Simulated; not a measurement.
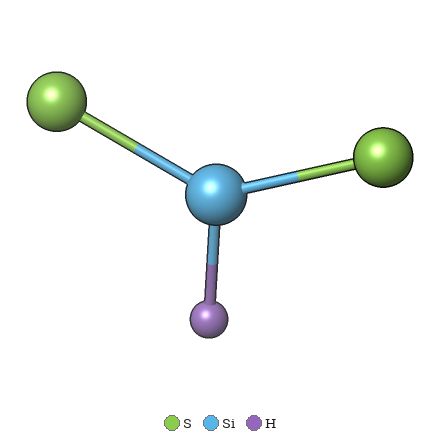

Charge −1, singlet. The geometry was computed by an optimisation with PBE0-D4/def2-TZVPD. No frequency run is at hand to confirm it as a minimum.

Q: Which formula does it have?

A: HS₂Si⁻, 4 atoms: 1 hydrogen, 2 sulfur and 1 silicon.

Q: What is the point group of this geometry?

A: C2v.

Q: How many bonds of each kind are drawn?

A: 2 S–Si, 1 Si–H. Sticks follow a distance rule.

The PBE0-D4/def2-TZVPD run behind this (4 atoms in its input) took 13 s (wall time) on 2 threads of Arm Neoverse V1. The host was shared, and the program was a development build.
